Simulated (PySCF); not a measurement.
C₆H₁₄O: NMR shielding calculation

C₆H₁₄O, computed with GIAO PBE0/pcSseg-1 NMR shielding, non-relativistic, gas phase (PySCF 2.14.0).

The geometry comes from this level: GFN2-xTB. Figures and captions count atoms from 1; the log counts them from 0 in places.

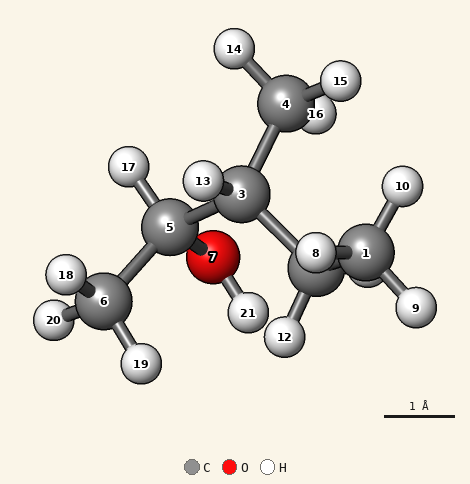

The structure (ball-and-stick view, seen at a tilt; atoms are numbered from 1 in the order of the input). Bond lengths as drawn: C–C 1.52 to 1.55 Å, C–H 1.09 to 1.10 Å, C–O 1.41 Å and H–O 0.96 Å.

The input:
```
{"job": {"kind": "nmr", "xc": "PBE0", "basis": "pcSseg-1"}, "charge": 0, "multiplicity": 1}
C     -2.225771    -0.970555     0.023276
C     -0.806186    -0.756776     0.537435
C     -0.131661     0.471593    -0.089848
C     -0.636742     1.757135     0.563263
C      1.409906     0.418015     0.029954
C      2.039093    -0.615773    -0.906700
O      1.832354     0.222750     1.361879
H     -2.225837    -1.084880    -1.058815
H     -2.652914    -1.869788     0.461999
H     -2.867897    -0.131862     0.278373
H     -0.832862    -0.638999     1.623518
H     -0.226966    -1.654920     0.308247
H     -0.373609     0.493711    -1.157642
H     -0.266421     2.627890     0.027256
H     -1.722646     1.795348     0.566484
H     -0.279664     1.810453     1.589279
H      1.803734     1.406166    -0.235123
H      1.781612    -0.395730    -1.938884
H      1.698522    -1.621399    -0.667886
H      3.121240    -0.588334    -0.801664
H      1.553795    -0.657100     1.639830
```

The first line tells a small driver script what to run in PySCF; the rest is the geometry in Å.

Hardware: 1 CPU thread, shared host.

Run as:
```bash
OMP_NUM_THREADS=1 python <driver script> task.json out
```

Log:
```
coarse grid: 16288 points
cycle   1  E = -311.7216189148  dE =  5.649e-01  |g| = 7.028e-01  |ddm| = 3.757e+00
cycle   2  E = -311.6628224607  dE =  5.880e-02  |g| = 9.166e-01  |ddm| = 1.360e+00
cycle   3  E = -311.8250097426  dE = -1.622e-01  |g| = 9.098e-02  |ddm| = 8.446e-01
cycle   4  E = -311.8264593389  dE = -1.450e-03  |g| = 3.269e-02  |ddm| = 8.883e-02
cycle   5  E = -311.8266968106  dE = -2.375e-04  |g| = 5.289e-03  |ddm| = 3.209e-02
cycle   6  E = -311.8267021267  dE = -5.316e-06  |g| = 1.885e-03  |ddm| = 6.938e-03
final grid: 153664 points
cycle   7  E = -311.8820926817  dE = -7.944e-05  |g| = 1.258e-02  |ddm| = 4.737e-02
cycle   8  E = -311.8820699800  dE =  2.270e-05  |g| = 1.633e-02  |ddm| = 2.456e-02
cycle   9  E = -311.8821300047  dE = -6.002e-05  |g| = 1.482e-03  |ddm| = 1.407e-02
cycle  10  E = -311.8821304055  dE = -4.009e-07  |g| = 3.034e-04  |ddm| = 1.391e-03
cycle  11  E = -311.8821304227  dE = -1.714e-08  |g| = 6.976e-05  |ddm| = 3.091e-04
cycle  12  E = -311.8821304236  dE = -9.409e-10  |g| = 2.829e-05  |ddm| = 8.791e-05
```

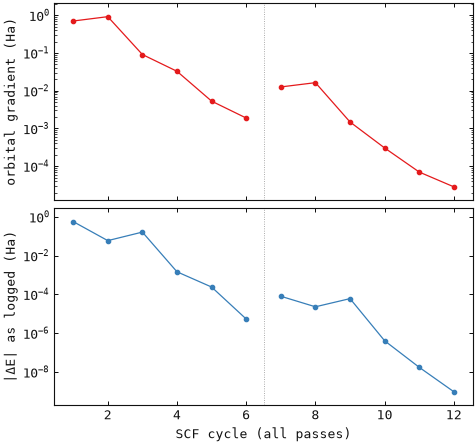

Convergence of the self-consistent field: orbital gradient and size of the energy change against the SCF cycle. The dotted line marks the change from a coarse to the final integration grid. The first 6 cycles use a coarse grid, the final grid takes over at cycle 7, and the field converges after 12 cycles in all.

```
converged SCF energy = -311.8821304236

GIAO shielding tensors (ppm)
atom      isotropic    diamagn.    paramagn.     s11        s22        s33       span
  0 C      171.693     245.878     -74.185    156.378    170.813    187.888     31.510
  1 C      163.471     250.437     -86.966    154.345    162.366    173.702     19.357
  2 C      141.319     249.109    -107.790    123.402    143.724    156.832     33.430
  3 C      167.961     248.068     -80.107    149.285    166.945    187.653     38.368
  4 C      111.352     245.119    -133.767     91.212    109.054    133.789     42.576
  5 C      162.880     248.302     -85.422    138.241    161.589    188.811     50.570
  6 O      288.752     391.536    -102.784    241.235    294.348    330.673     89.438
  7 H       31.030      30.471       0.559     26.533     29.072     37.486     10.953
  8 H       30.459      28.499       1.960     25.515     27.637     38.225     12.710
  9 H       30.468      30.232       0.236     25.261     29.916     36.226     10.966
 10 H       30.943      33.574      -2.631     26.535     30.871     35.423      8.888
 11 H       30.418      34.301      -3.883     24.377     31.859     35.019     10.642
 12 H       30.878      35.649      -4.771     27.921     29.964     34.748      6.827
 13 H       30.854      31.035      -0.181     26.340     27.986     38.236     11.896
 14 H       30.569      31.468      -0.899     24.826     30.352     36.529     11.702
 15 H       30.301      31.133      -0.832     26.135     29.354     35.414      9.280
 16 H       28.123      32.522      -4.399     25.549     27.112     31.708      6.159
 17 H       30.919      30.822       0.097     26.426     28.690     37.639     11.213
 18 H       30.556      31.732      -1.176     26.431     30.911     34.326      7.895
 19 H       30.216      28.934       1.281     26.158     27.534     36.954     10.796
 20 H       31.882      34.427      -2.546     23.309     30.550     41.786     18.477
```

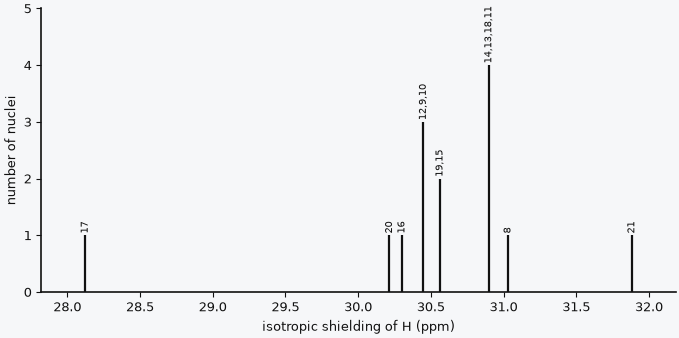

Isotropic shieldings of the hydrogen nuclei in this fixed geometry, labelled by atom number; shielding grows to the right, so chemical shift grows to the left. The least shielded is H17 (28.1 ppm), the most shielded H21 (31.9 ppm).

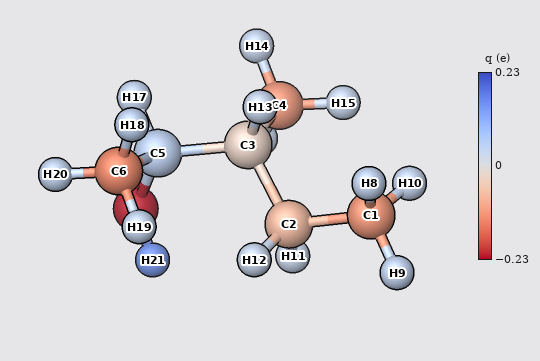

Hirshfeld charges, as the colour of each atom (ball-and-stick view, seen at a tilt; atoms are numbered from 1 in the order of the input). By element: C −0.13 to +0.05, O −0.22 and H +0.03 to +0.15 e.

Summary:

```tsv
quantity	value
outcome	converged
total energy	−311.882130 hartree
HOMO	−7.60 eV
LUMO	1.35 eV
dipole moment	1.65 D
isotropic shielding, C	111.4 to 171.7 ppm
isotropic shielding, O	288.8 ppm
isotropic shielding, H	28.1 to 31.9 ppm
wall time	58 s
peak memory	0.85 GiB
```

Hardware: one thread of Arm Neoverse N1. The machine was shared with other jobs.
